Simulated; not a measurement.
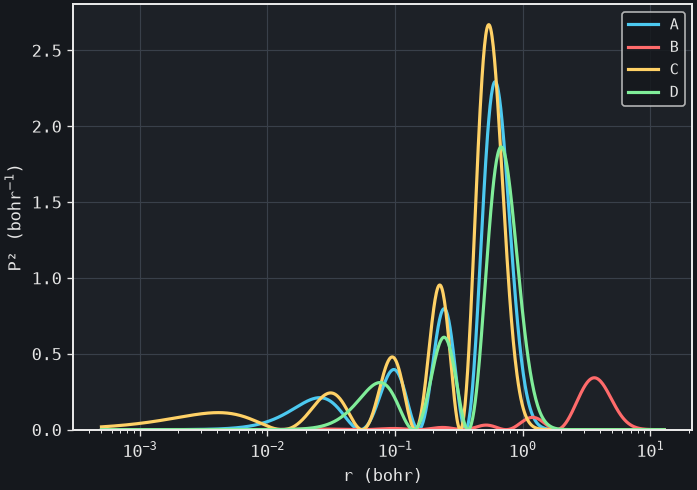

System: the fermium ion Fm⁺, configuration [Xe] 4f14 5d10 5f12 6p6 7s1 7p2. Computed with the in-house radial solver: scalar-relativistic Kohn-Sham, PBEsol, spin-unpolarised, spherical densities, point nucleus.

```
Z 100
configuration [Xe] 4f14 5d10 5f12 6p6 7s1 7p2 6s0 6d0 6f0
relativity scalar-relativistic
functional pbe_sol,pbe_sol
spin unpolarised
nucleus point
c 137.035999084
```

Launched within a batch that task.json describes:
```bash
python run_ks.py task.json out
```

The plot shows the radial probability densities P² of 5d, 7p, 5p and 5s.

Question: Which curve belongs to which orbital?

Answer: A is 5p; B is 7p; C is 5s; D is 5d. 5s: outer maximum at 0.542 bohr, ⟨r⟩ = 0.566 bohr, 4 nodes, eigenvalue −459.2 eV; 5p: outer maximum at 0.608 bohr, ⟨r⟩ = 0.643 bohr, 3 nodes, eigenvalue −304.0 eV; 5d: outer maximum at 0.678 bohr, ⟨r⟩ = 0.743 bohr, 2 nodes, eigenvalue −158.4 eV; 7p: outer maximum at 3.64 bohr, ⟨r⟩ = 4.06 bohr, 5 nodes, eigenvalue −8.11 eV.

The run behind this took 0.29 s of wall time on one thread (processor not recorded).
